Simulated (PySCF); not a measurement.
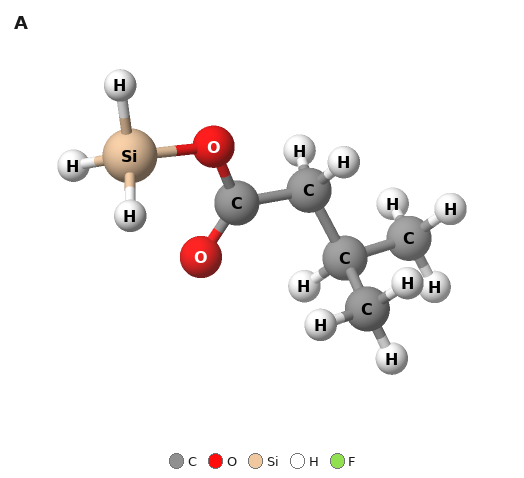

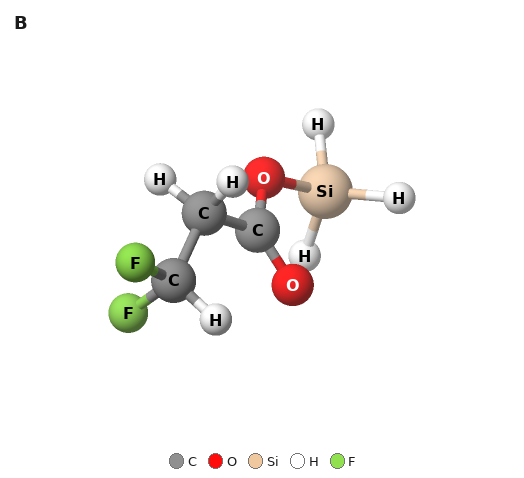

Two related species, optimised with PBE0-D3(BJ)/def2-SVP; properties computed with PySCF 2.14.0. Both: charge 0, singlet.

> Identify both.

A is C5H12O2Si (CC(C)CC(=O)O[SiH3]), B is C3H6F2O2Si (O=C(CC(F)F)O[SiH3]).

Compare them. With PBE0/pcSseg-1: dipole moment (D), HOMO–LUMO gap (eV), HOMO energy (Kohn–Sham orbital) (eV), shielding of Si (ppm), Hirshfeld charge of Si (e), IAO charge of Si (e). With CAM-B3LYP/def2-SVPD: lowest vertical singlet excitation (eV), mean static polarisability (bohr³). With PBE0-D3(BJ)/def2-SVP: mean Si–H length (Å), mean Si–O length (Å).

| quantity | A | B |
| --- | --- | --- |
| dipole moment (D) | 1.38 | 2.51 |
| HOMO–LUMO gap (eV) | 8.22 | 8.28 |
| HOMO energy (Kohn–Sham orbital) (eV) | −8.23 | −8.71 |
| shielding of Si (ppm) | 386.5 | 383.0 |
| Hirshfeld charge of Si (e) | 0.38 | 0.39 |
| IAO charge of Si (e) | 0.81 | 0.82 |
| lowest vertical singlet excitation (eV) | 5.91 | 5.92 |
| mean static polarisability (bohr³) | 93.5 | 70.1 |
| mean Si–H length (Å) | 1.487 | 1.486 |
| mean Si–O length (Å) | 1.721 | 1.726 |

Each is one conformer, and no frequency run is at hand to confirm it as a minimum.

Wall time of the runs with 14 to 20 atoms in the input: PBE0/pcSseg-1 NMR shielding (2 runs), 69 s to 1.8 min each; PBE0-D3(BJ)/def2-SVP geometry optimisation (2 runs), 2.8 to 5.2 min each; TDDFT CAM-B3LYP/def2-SVPD (2 runs), 11 to 20 min each. They ran on one thread of Intel Xeon at 2.5 GHz. Each time covers all that its run computed. The hosts were shared, so the times are rough.
